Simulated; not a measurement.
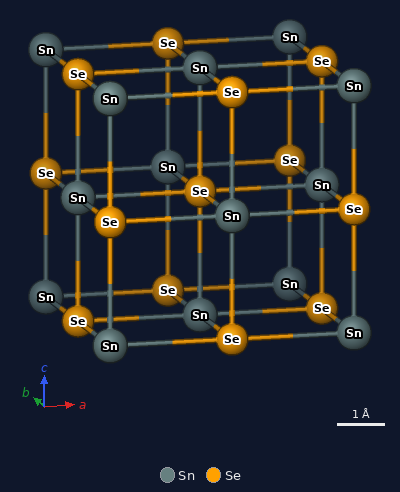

The structure as given in the input (ball-and-stick view of the cell 4 times as large as that of the calculation, set on its symmetry axes, seen slightly off an axis). Near neighbours in the crystal (not all of them lie inside the picture): Sn has 6 Se at 2.69 Å; Se has 6 Sn at 2.69 Å.

**Run report: SnSe, single-point calculation**

System: SnSe (2 atoms in the cell).
Method: DFT, PBE, PAW with the program's default frozen-core files, scalar-relativistic, no spin polarisation.

Its volume is 0.70 times that of the source entry. It belongs to a series of runs on one base structure; here: volume scaled by 0.7, to set the pressure.

**Output**
```
Engine: dft, x86_64-unknown-linux-gnu
Pseudopotentials: kind: paw
Pseudopotential: Sn, paw, valence charge 14, recommended cutoff 420 eV (normal), Sn.paw
Pseudopotential: Se, paw, valence charge 16, recommended cutoff 420 eV (normal), Se.paw
Functional definition: PBE
  parameter kappa = 0.804
  parameter beta = 0.06672455060314922
  exchange = pbe_x(kappa = kappa, mu = beta*pi^2/3)
  correlation = pbe_c(beta = beta)
Crystal: 2 atoms, lattice volume = 38.994 Å³
Basis set: ecut = 420 eV, 749 PW (Γ), exchange–correlation on 54×54×54 points (8 copies of the dense FFT grid, shifted against one another)
Bands: 19, of which v1, the nominal top of the filled ones, is band 15 counted from 1 (14 counted from 0)
Symmetry: 48 space group operations
Space group: Fm-3m (ITA 225), of the structure as read, at distance tolerance 3.4e-5 Å
k-points: 104 of 2744
Non-local potential: Sn, projectors of the file, l = 0: 2, l = 1: 2, l = 2: 2, l = 3: 2
Non-local potential: Se, projectors of the file, l = 0: 2, l = 1: 2, l = 2: 3, l = 3: 1
PAW form: soft (Blöchl's): semilocal exchange-correlation on the pseudo side does not see the compensation charge
PAW one-centre angular grid: Sn, 590 points (default); XC on 64 Gauss nodes
PAW one-centre angular grid: Se, 590 points (default); XC on 64 Gauss nodes
Initial density: superposition of atomic densities (neutral atoms: chi_scale 0, normalization atom), corrected by the library's trained network
Initial wavefunctions: pseudopotential atomic-orbital guess
Functional: x = pbe(κ = 0.804, μ = 0.2195149727645171), c = pbe(β = 0.06672455060314922)
SCF iter   1: F=—  HF=-11492.759537 eV  |F-HF|=—  |Δ(HF+E_count)|=         —  Δρ=1.81e-3  dr2=1.19e-3  ethr=1.77e-3  ⟨swp⟩=5.9  Hψ=9748  notcnv=0
preconditioner: auto → Kerker (q_TF=auto, 2.612 Å⁻¹)  [metal: Δε(μ)=0.110 eV  Ē_g=18.771 eV  σ=0.050 eV  W_gap=0.43  n_scr=14 (ndim 8)  ℏωp=26.6 eV  f_vac=0.000  D(μ)=0.31/eV (n_scr^D=0)]
SCF iter   2: F=—  HF=-11492.758501 eV  |F-HF|=—  |Δ(HF+E_count)|=   1.04e-3  Δρ=8.75e-4  dr2=2.88e-4  ethr=3.97e-6  ⟨swp⟩=2.2  Hψ=4149  notcnv=0
SCF iter   3: F=—  HF=-11492.758480 eV  |F-HF|=—  |Δ(HF+E_count)|=   2.15e-5  Δρ=3.39e-4  dr2=5.70e-5  ethr=9.62e-7  ⟨swp⟩=3.0  Hψ=3525  notcnv=0
SCF iter   4: F=—  HF=-11492.758475 eV  |F-HF|=—  |Δ(HF+E_count)|=   4.43e-6  Δρ=1.19e-4  dr2=5.67e-6  ethr=1.90e-7  ⟨swp⟩=2.0  Hψ=2405  notcnv=0
SCF iter   5: F=—  HF=-11492.758475 eV  |F-HF|=—  |Δ(HF+E_count)|=   7.32e-7  Δρ=3.28e-5  dr2=3.06e-7  ethr=1.89e-8  ⟨swp⟩=2.0  Hψ=3017  notcnv=0
SCF iter   6: F=-11492.758475 eV  HF=-11492.758475 eV  |F-HF|=4.92e-8  |Δ(HF+E_count)|=   7.67e-8  Δρ=1.19e-5  dr2=6.98e-8  ethr=3.33e-10  ⟨swp⟩=5.4  Hψ=8717  notcnv=0
SCF 1 converged in 6 iterations: F = -11492.758475 eV  dr2 = 6.98e-8
  greatest PAW one-centre occupation: 1.000 electrons in one spin orbital (limit 2), on the Se atom at site 1 (counted from 0), in its partial waves of l = 2
```

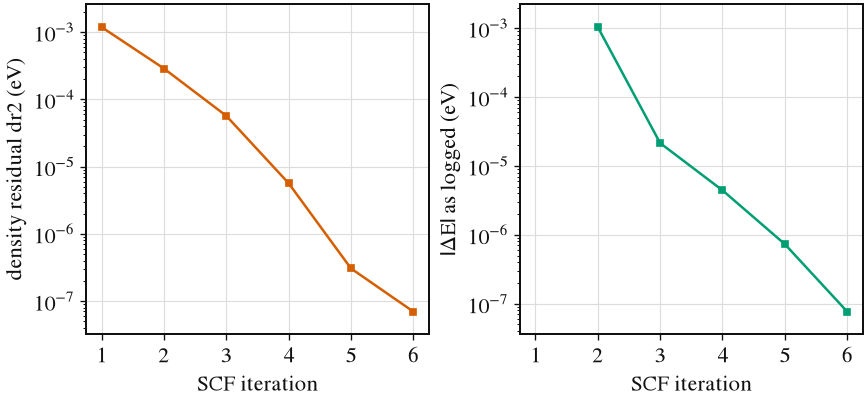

Convergence of the self-consistent field: density residual dr2 and size of the energy change against the SCF iteration. The residual falls at every step.

```
SCF converged after 6 iterations
Free energy (F): -11492.758475 eV
Harris-Foulkes:  -11492.758475 eV  (|F-HF|=4.92e-8)
Internal energy: -11492.755932 eV  (E = F + TS)
E sigma→0 (E₀):  -11492.757204 eV
Entropy (-TS):   -0.002543 eV (-1.271 meV/atom)
Fermi energy:    15.277629 eV
--- Per-component energies (eV) ---
  E_band       = -329.338811
  E_kinetic    = 315.100375
  E_local      = -2752.182710  (includes V_loc(G=0)·N_el)
  E_nonlocal   = -627.676037
  E_hartree    = 1534.576121
  E_xc         = -492.522172
  E_vxc        = -201.638836  (∫ρ·V_xc dr)
  E_paw        = -6045.226770  (= ΣΔE_a)
  E_vpaw       = -132.087730  (= ΣTr[D̂ρ^β])
  E_aug_tail   = -0.000678  (compensation charges beyond the density's cutoff)
  E_ewald      = -3424.824062
  E_smearing   = -0.002543  (= −TS)
  E_closure    = -0.000000  (closes the sum)
  Σ components = -11492.758475   (vs F -11492.758475, Δ=0.00e0)
--- Forces (eV/Å), atoms counted from 1 ---
  atom   1  Sn    -0.00000000     0.00000000     0.00000000
  atom   2  Se     0.00000000     0.00000000     0.00000000
  max |Σ_I F_I| component: 1.31e-29 eV/Å
--- Stress (GPa, compression-positive) ---
       36.772037       0.000000      -0.000000
        0.000000      36.772037       0.000000
       -0.000000       0.000000      36.772037
  P = ⅓ Tr σ = 36.7720 GPa (367.720 kbar)
--- Band table (eV; the first three rows and the last of 104) ---
  k-point 0: bands = ["-33.8483", "-33.8483", "-33.8427", "-33.8427", "-33.8427", "-7.0141", "-7.0141", "-6.9944", "-6.9944", "-6.9944", "-1.8740", "11.2552", "11.5679", "11.5679", "11.5679", "20.2184", "20.2184", "20.2184", "20.4977"]
  k-point 1: bands = ["-33.8483", "-33.8483", "-33.8427", "-33.8427", "-33.8427", "-7.0155", "-7.0155", "-6.9943", "-6.9926", "-6.9926", "-1.8120", "10.1618", "11.5768", "11.5768", "12.5728", "19.4795", "19.7931", "19.7931", "20.5402"]
  k-point 2: bands = ["-33.8483", "-33.8483", "-33.8426", "-33.8426", "-33.8426", "-7.0203", "-7.0203", "-6.9939", "-6.9867", "-6.9867", "-1.6290", "8.9024", "11.6059", "11.6059", "13.5410", "18.6272", "18.8323", "18.8323", "20.6725"]
  k-point 103: bands = ["-33.8484", "-33.8480", "-33.8425", "-33.8422", "-33.8418", "-7.1344", "-7.0156", "-6.9878", "-6.9662", "-6.9264", "0.8249", "6.6266", "7.4866", "8.0540", "13.8930", "17.0862", "19.0697", "20.4947", "23.5390"]
```

The run was set up as follows.

**The input**
```yaml
crystal:
  lattice:
    - [0.0, 2.6914614162, 2.6914614162]
    - [2.6914614162, 0.0, 2.6914614162]
    - [2.6914614162, 2.6914614162, 0.0]
  atoms:
    - { symbol: Sn, position: [0.0, 0.0, 0.0] }
    - { symbol: Se, position: [0.5, 0.5, 0.5] }
kpoints:
  mp_grid: { grid: [14, 14, 14] }
scf:
  occupations: { method: fermi_dirac, width: 0.05 }
hamiltonian:
  xc: pbe
  pseudopotentials: { kind: paw }
output:
  forces: true
  stress: true
  eigenvalues: true
```

Command:
```bash
dft run input.yaml --threads 1 --pin off --max-ram 3584MiB --backend cpu --events-out ev --progress --plain --runs-dir out
```

**Summary**

| quantity | value |
| --- | --- |
| outcome | converged |
| space group (tolerance 0.01 Å) | Fm-3m (225) |
| electrons treated | 30 |
| free energy | −11492.7585 eV |
| Fermi energy | 15.278 eV |
| pressure | 36.77 GPa |
| largest force (length of the vector) | under 0.001 eV/Å |
| hardware | 1 thread of Intel Xeon @ 2.90GHz (Ice Lake), 64 GiB of memory available, shared host |
| wall time | 3.1 s |
| peak memory | 0.4 GiB |

**Notes**

The cell is under a pressure of 37 GPa at this level, so it is not at its equilibrium volume.
